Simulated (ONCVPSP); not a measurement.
**Br: generating and testing an ONCV potential**

Aim: build the potential from the settings below, then test how well it stands in for the atom: other configurations, scattering, ghost states and the plane-wave cutoff that it needs.

Program: ONCVPSP 4.0.1.1 (patched build). Reference atom: PBEsol, scalar-relativistic, spherical and spin-unpolarised. All values are calculated.

### Step 1. Settings

The settings as typed:

- element: bromine (Br, Z = 35)
- type: optimised norm-conserving Vanderbilt (ONCV)
- frozen core: [Ne]
- valence charge: 25
- reference configuration: 3s2 3p6 3d10 4s2 4p5
- partial waves: 3s+4s: rc 0.70 bohr, ncon 3, nbas 7, qcut 20.6 1/bohr, 2 projectors; 3p+4p: rc 0.95 bohr, ncon 4, nbas 7, qcut 12.3 1/bohr, 3 projectors, debl 3.5 Ha; 3d: rc 1.05 bohr, ncon 4, nbas 9, qcut 16.9 1/bohr, 2 projectors, debl 3.9 Ha
- local potential: polynomial inside 0.55 bohr (lpopt 1, dvloc0 1 Ha)
- core correction: Teter function fitted to the true core (icmod 2), fcfact 0.75

### Step 2. Generating the potential

File Br.dat:

```
# ATOM AND REFERENCE CONFIGURATION
# atsym  z   nc   nv     iexc    psfile
  Br 35.00    3    5  -116133      upf
#
#   n    l    f
    1    0    2.00
    2    0    2.00
    2    1    6.00
    3    0    2.00
    3    1    6.00
    3    2   10.00
    4    0    2.00
    4    1    5.00
#
# PSEUDOPOTENTIAL AND OPTIMIZATION
# lmax
    2
#
#   l,   rc,      ep,       ncon, nbas, qcut
    0    0.70    0.00    3    7   20.60
    1    0.95    0.00    4    7   12.30
    2    1.05    0.00    4    9   16.90
#
# LOCAL POTENTIAL
# lloc, lpopt,  rc(5),   dvloc0
    4    1    0.55    1.00
#
# VANDERBILT-KLEINMAN-BYLANDER PROJECTORs
# l, nproj, debl
    0    2    3.40
    1    3    3.50
    2    2    3.90
#
# MODEL CORE CHARGE
# icmod, fcfact, rcfact
    2    0.75    1.05
#
# LOG DERIVATIVE ANALYSIS
# epsh1, epsh2, depsh
  -10.00    5.00    0.04
#
# OUTPUT GRID
# rlmax, drl
    6.00    0.01
#
# TEST CONFIGURATIONS
# ncnf
    4
# nvcnf
#   n    l    f
    5
    3    0    2.00
    3    1    6.00
    3    2   10.00
    4    0    2.00
    4    1    4.00
#
    5
    3    0    2.00
    3    1    6.00
    3    2   10.00
    4    0    2.00
    4    1    3.00
#
    5
    3    0    2.00
    3    1    6.00
    3    2   10.00
    4    0    2.00
    4    1    2.00
#
    5
    3    0    2.00
    3    1    6.00
    3    2    9.00
    4    0    2.00
    4    1    6.00
#
```

The run is started by

```sh
$ oncvpsp.x < Br.dat > Br.out
```

Output in Br.out (without the consistency checks and plot data):

```text
ONCVPSP  (Optimized Norm-Conservinng Vanderbilt PSeudopotential)
scalar-relativistic version 4.0.1.1, modified

#   n    l    f        energy (Ha)
    1    0    2.00    -4.8906025E+02
    2    0    2.00    -6.3643278E+01
    2    1    6.00    -5.6147696E+01
    3    0    2.00    -8.7328206E+00
    3    1    6.00    -6.3670451E+00
    3    2   10.00    -2.4516411E+00
    4    0    2.00    -7.3990576E-01
    4    1    5.00    -2.8867542E-01

Reference configufation results
  iterations    24
  all-electron total energy (Ha)   -2.60468926D+03

Begin loop to  construct optimized pseudo wave functions
and semi-local pseudopoentials for all angular momenta

Calculating optimized projector #   1

 for l=   0

    Fraction of norm inside rc  0.791514
    Optimizing pswf for qcut=  20.62 a_B^-1,  ecut= 212.61 Ha
    Residual kinetic energy error=  2.10D-07 Ha

    Energy error per electron        Cutoff
         Ha          eV             Ha
         0.01000     0.27211      114.95
         0.00100     0.02721      142.39
         0.00010     0.00272      164.96
         0.00001     0.00027      183.51

Calculating optimized projector #   2

 for l=   0

    Fraction of norm inside rc  0.047798
    Optimizing pswf for qcut=  20.62 a_B^-1,  ecut= 212.61 Ha
    Residual kinetic energy error=  2.88D-08 Ha

    Energy error per electron        Cutoff
         Ha          eV             Ha
         0.01000     0.27211       92.69
         0.00100     0.02721      124.42
         0.00010     0.00272      151.04
         0.00001     0.00027      173.04

   Wellstate for l =  1  n =  5
     eigenvalue =   3.2113
     asymptotic potential =   3.7113
     half-point radius =  2.0031

Calculating optimized projector #   1

 for l=   1

    Fraction of norm inside rc  0.941479
    Optimizing pswf for qcut=  12.30 a_B^-1,  ecut=  75.64 Ha
    Residual kinetic energy error=  1.46D-04 Ha

    Energy error per electron        Cutoff
         Ha          eV             Ha
         0.01000     0.27211       55.81
         0.00100     0.02721       66.79
         0.00010     0.00272       80.68
         0.00001     0.00027      163.18

Calculating optimized projector #   2

 for l=   1

    Fraction of norm inside rc  0.045051
    Optimizing pswf for qcut=  12.30 a_B^-1,  ecut=  75.64 Ha
    Residual kinetic energy error=  3.37D-05 Ha

    Energy error per electron        Cutoff
         Ha          eV             Ha
         0.01000     0.27211       45.46
         0.00100     0.02721       59.41
         0.00010     0.00272       70.72
         0.00001     0.00027       94.67

Calculating optimized projector #   3

 for l=   1

    Fraction of norm inside rc  0.063765
    Optimizing pswf for qcut=  12.30 a_B^-1,  ecut=  75.64 Ha
    Residual kinetic energy error=  7.71D-05 Ha

    Energy error per electron        Cutoff
         Ha          eV             Ha
         0.01000     0.27211       49.51
         0.00100     0.02721       63.43
         0.00010     0.00272       74.66
         0.00001     0.00027      104.89

   Wellstate for l =  2  n =  5
     eigenvalue =   1.4484
     asymptotic potential =   1.9484
     half-point radius =  3.7688

Calculating optimized projector #   1

 for l=   2

    Fraction of norm inside rc  0.928376
    Optimizing pswf for qcut=  16.90 a_B^-1,  ecut= 142.87 Ha
    Residual kinetic energy error=  2.85D-07 Ha

    Energy error per electron        Cutoff
         Ha          eV             Ha
         0.01000     0.27211       93.68
         0.00100     0.02721      108.60
         0.00010     0.00272      120.26
         0.00001     0.00027      130.06

Calculating optimized projector #   2

 for l=   2

    Fraction of norm inside rc  0.037228
    Optimizing pswf for qcut=  16.90 a_B^-1,  ecut= 142.87 Ha
    Residual kinetic energy error=  3.12D-07 Ha

    Energy error per electron        Cutoff
         Ha          eV             Ha
         0.01000     0.27211       80.00
         0.00100     0.02721       99.75
         0.00010     0.00272      115.83
         0.00001     0.00027      128.27

Construct Vanderbilt / Kleinmman-Bylander projectors

B matrix Hermiticity error, ll=   0
   1   2    2.2949E-03

  Orthonormal projector coefficients  4.8917E+01  2.4728E+00

B matrix Hermiticity error, ll=   1
   1   2    1.1735E-03
   1   3   -1.9568E-03
   2   3    2.3465E-04

  Orthonormal projector coefficients  5.5226E+02  1.3136E+01  3.4657E+00

B matrix Hermiticity error, ll=   2
   1   2   -5.1776E-04

  Orthonormal projector coefficients -1.2010E+01 -5.0249E+00

Model core correction analysis
  based on d2Exc/dn_idn_j

d2excae - all-electron derivatives

   -4.990703D-02   -4.732720D-02   -4.025450D-02   -3.915349D-03
   -2.216417D-03
   -4.732731D-02   -4.656841D-02   -3.992622D-02   -4.405499D-03
   -2.534295D-03
   -4.025475D-02   -3.992637D-02   -4.079817D-02   -6.101571D-03
   -3.457117D-03
   -3.915324D-03   -4.405441D-03   -6.101391D-03   -2.970318D-02
   -2.381405D-02
   -2.216436D-03   -2.534307D-03   -3.457105D-03   -2.381446D-02
   -2.327968D-02

d2excps - pseudofunction derivatives with no core correction

   -5.057425D-02   -4.880047D-02   -4.565419D-02   -4.286418D-03
   -2.498964D-03
   -4.880047D-02   -4.829941D-02   -4.403871D-02   -4.840230D-03
   -2.828476D-03
   -4.565430D-02   -4.403879D-02   -4.249656D-02   -6.307720D-03
   -3.537793D-03
   -4.286401D-03   -4.840191D-03   -6.307542D-03   -2.973481D-02
   -2.384295D-02
   -2.498987D-03   -2.828503D-03   -3.537781D-03   -2.384336D-02
   -2.330194D-02

rms 2nd derivative error    2.038534E-03

amplitude prefactor, scale prefactor
   13.0032    1.1580

d2excps - pseudofunction derivatives with core correction

   -4.921950D-02   -4.677363D-02   -4.480528D-02   -4.104487D-03
   -2.331007D-03
   -4.677372D-02   -4.494995D-02   -4.279434D-02   -4.566946D-03
   -2.546732D-03
   -4.480538D-02   -4.279436D-02   -4.197135D-02   -6.191231D-03
   -3.434067D-03
   -4.104467D-03   -4.566891D-03   -6.191053D-03   -2.971113D-02
   -2.382056D-02
   -2.331027D-03   -2.546744D-03   -3.434055D-03   -2.382098D-02
   -2.327829D-02

rms 2nd derivative error    1.588939E-03

Pseudoatom total energy -406.078343

Diagnostic tests using Vanderbilt-Kleinman-Bylander pseudopotentials
  1 or more projectors used as specified by nproj input data

   l    rcore       rmatch      e in        delta e   norm test  slope test

   0   0.7028378   0.7241775  -8.7328206  -0.0000405   1.0003910   1.0004579
   0   0.7028378   0.7241775  -0.7399058   0.0000934   1.0003295   1.0002245

   1   0.9535691   0.9825215  -6.3670451   0.0034336   1.0004244   1.0008295
   1   0.9535691   0.9825215  -0.2886754   0.0000659   1.0002257   1.0000921
   1   0.9535691   0.9825215   3.2113246   0.0044363   0.9997485   0.9997485

   2   1.0556448   1.0876965  -2.4516411  -0.0000192   1.0002724   1.0003037
   2   1.0556448   1.0876965   1.4483589   0.0001083   1.0003734   1.0003734

 Testing for bound ghosts
   n   l    E NL Schr. Eq   E Basis Diag.   E Cutoff

   1   0       -8.732861       -8.732667    381.95
   2   0       -0.739812       -0.043413    381.95

   2   1       -6.363611       -6.363602    334.68
   3   1       -0.288610       -0.030253    334.68

   3   2       -2.451660       -2.451585    398.88

 Testing for highly-localized positive-energy ghosts
       l    <radius>/rc     E Basis Diag.   E Cutoff

       1        0.393505      718.234880    334.68  WARNING - GHOST(+)

Test configuration 0

   n   l     f        eae           eps        diff
   1   0  2.0000 -489.06024885
   2   0  2.0000  -63.64327771
   2   1  6.0000  -56.14769648
   3   0  2.0000   -8.73282064   -8.73286114   -4.05D-05
   3   1  6.0000   -6.36704511   -6.36361146    3.43D-03
   3   2 10.0000   -2.45164107   -2.45166029   -1.92D-05
   4   0  2.0000   -0.73990576   -0.73981238    9.34D-05
   4   1  5.0000   -0.28867542   -0.28860952    6.59D-05

    Total energies and differences
      AE_ref= -2.60468926D+03  AE_tst= -2.60468926D+03  dif=  0.00D+00
      PS_ref= -4.06078343D+02  PS_tst= -4.06078343D+02  dif= -1.03D-11
      PSP excitation error=  1.03D-11

Test configuration 1

   n   l     f        eae           eps        diff
   1   0  2.0000 -489.47823197
   2   0  2.0000  -64.05788341
   2   1  6.0000  -56.56275447
   3   0  2.0000   -9.14512618   -9.14527157   -1.45D-04
   3   1  6.0000   -6.77925783   -6.77593181    3.33D-03
   3   2 10.0000   -2.86325146   -2.86322926    2.22D-05
   4   0  2.0000   -1.11729592   -1.11717716    1.19D-04
   4   1  4.0000   -0.64219935   -0.64210530    9.41D-05

    Total energies and differences
      AE_ref= -2.60468926D+03  AE_tst= -2.60422792D+03  dif=  4.61D-01
      PS_ref= -4.06078343D+02  PS_tst= -4.05617004D+02  dif=  4.61D-01
      PSP excitation error= -2.19D-07

Test configuration 2

   n   l     f        eae           eps        diff
   1   0  2.0000 -489.96371858
   2   0  2.0000  -64.53685377
   2   1  6.0000  -57.04257011
   3   0  2.0000   -9.61954178   -9.61992518   -3.83D-04
   3   1  6.0000   -7.25346493   -7.25038394    3.08D-03
   3   2 10.0000   -3.33630367   -3.33623829    6.54D-05
   4   0  2.0000   -1.53830252   -1.53817244    1.30D-04
   4   1  3.0000   -1.03794256   -1.03783264    1.10D-04

    Total energies and differences
      AE_ref= -2.60468926D+03  AE_tst= -2.60339109D+03  dif=  1.30D+00
      PS_ref= -4.06078343D+02  PS_tst= -4.04780129D+02  dif=  1.30D+00
      PSP excitation error= -4.07D-05

Test configuration 3

   n   l     f        eae           eps        diff
   1   0  2.0000 -490.50774223
   2   0  2.0000  -65.07078415
   2   1  6.0000  -57.57779104
   3   0  2.0000  -10.14628058  -10.14705705   -7.76D-04
   3   1  6.0000   -7.77985636   -7.77718137    2.67D-03
   3   2 10.0000   -3.86092786   -3.86081819    1.10D-04
   4   0  2.0000   -1.99335586   -1.99323675    1.19D-04
   4   1  2.0000   -1.46711913   -1.46701437    1.05D-04

    Total energies and differences
      AE_ref= -2.60468926D+03  AE_tst= -2.60214127D+03  dif=  2.55D+00
      PS_ref= -4.06078343D+02  PS_tst= -4.03530209D+02  dif=  2.55D+00
      PSP excitation error= -1.40D-04

Test configuration 4

   n   l     f        eae           eps        diff
   1   0  2.0000 -489.61738685
   2   0  2.0000  -64.26236622
   2   1  6.0000  -56.76229514
   3   0  2.0000   -9.20034057   -9.19282976    7.51D-03
   3   1  6.0000   -6.82636935   -6.81494526    1.14D-02
   3   2  9.0000   -2.90507926   -2.87918199    2.59D-02
   4   0  2.0000   -0.82170909   -0.82171286   -3.76D-06
   4   1  6.0000   -0.33645244   -0.33632207    1.30D-04

    Total energies and differences
      AE_ref= -2.60468926D+03  AE_tst= -2.60232574D+03  dif=  2.36D+00
      PS_ref= -4.06078343D+02  PS_tst= -4.03726074D+02  dif=  2.35D+00
      PSP excitation error=  1.13D-02
```

Run time: 7 s. Hardware: 1 thread of Neoverse-N1, shared host.

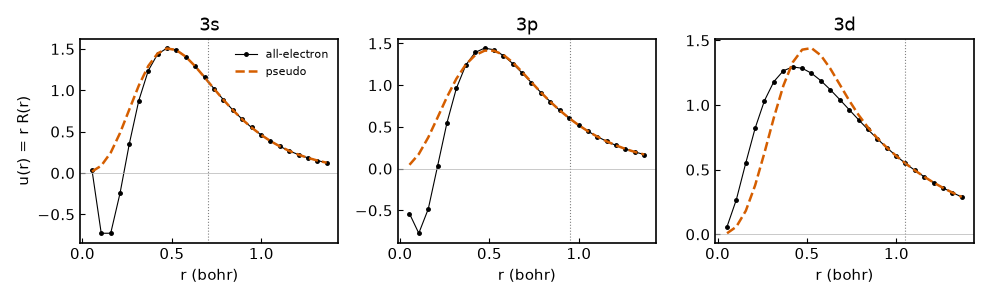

All-electron and pseudo partial waves (3s, 3p, 3d), with the matching radii dotted. The curves join 26 sampled radii, too few to resolve the innermost nodes.

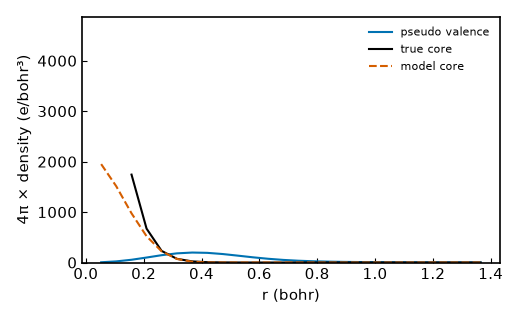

Valence density, true core and model core. The true core is left out near the nucleus, where the program caps it.

### Step 3. The configuration tests of the same run

Energies count from the reference configuration 3s2 3p6 3d10 4s2 4p5; the error is all-electron less pseudo.

```tsv
valence configuration	charge	ΔE all-electron (eV)	error AE − PS (meV)
3s2 3p6 3d10 4s2 4p4	+1	12.554	0.0
3s2 3p6 3d10 4s2 4p3	+2	35.325	-1.1
3s2 3p6 3d10 4s2 4p2	+3	69.334	-3.8
3s2 3p6 3d9 4s2 4p6	0	64.316	+307
```

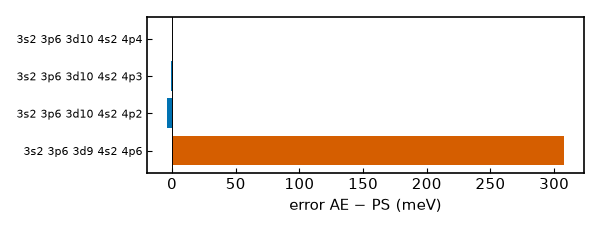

Error of the potential in each test configuration.

### Step 4. Scattering by logarithmic derivatives

Taken from the files of the generation run. The phase is arctan(r·R′/R) of the radial function R, unwrapped, with energies in Ha. A pole is an energy at which the radial function vanishes at the test radius. The pseudo phase is shifted by a multiple of π to meet the all-electron one at the reference energy. Levels narrower than the energy grid can be missing from the poles. The last column is the largest difference on the grid between −0.5 and +0.5 Ha.

| channel | radius (bohr) | reference (Ha) | poles AE | poles PS | window around the reference with phases within 0.05 rad (Ha) | largest difference near zero (rad) |
| --- | --- | --- | --- | --- | --- | --- |
| s | 0.71 | -0.74 | -2.76 | -2.76 | the whole range | 0.000 |
| p | 0.97 | -0.29 | -5.23 | -5.23 | the whole range | 0.000 |
| d | 1.07 | -2.45 | -1.72 | -1.72 | the whole range | 0.000 |

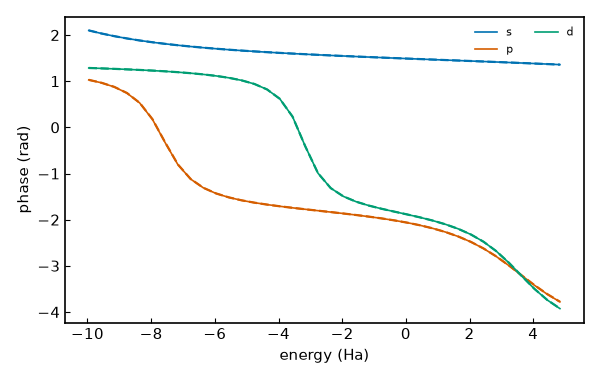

Phases by channel: all-electron solid, pseudo dashed.

### Step 5. Convergence and ghost test

Read off the output, the cutoffs (Ha) at which the residual kinetic energy of the hardest occupied pseudo-wave falls to 1 and 0.1 mHa per electron: 142 Ha and 165 Ha.

The program's own ghost test: no bound ghost flagged; GHOST(+) flagged for p at 19544.2 eV.

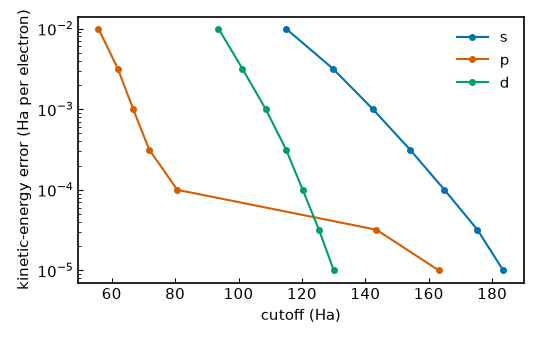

Convergence profile of the first projector's wave in each channel.

### Step 6. Results

| quantity | value |
| --- | --- |
| cutoffs for 1 and 0.1 mHa per electron, occupied waves | 142 Ha and 165 Ha |
| bound ghosts | none found |
| GHOST(+) flags | none at low energy (1 near or above the test basis's cutoff) |
| largest miss of a reference level | 93 meV (3p) |
| largest test error (AE − PS) | +307 meV, for 3s2 3p6 3d9 4s2 4p6 |
| largest phase difference near zero energy, channels read | 0.000 rad |
| rms error of d²Exc/dn², without and with the model core | 2.04 and 1.59 mHa |

Already in the reference configuration the 3p level is off by 93 meV. By total energies transferability is poor: the largest error is 307 meV on 64.3 eV, for 3s2 3p6 3d9 4s2 4p6. That test lies far up in energy; among those under 40 eV, nearer to bonding, the largest error is 1.1 meV. It counts as very hard, with 142 Ha needed at the looser tolerance. No bound ghost shows below the valence levels. Near zero energy the phases of the channels with partial waves agree within 0.001 rad. These are tests on the free atom; a crystal test is still owed.
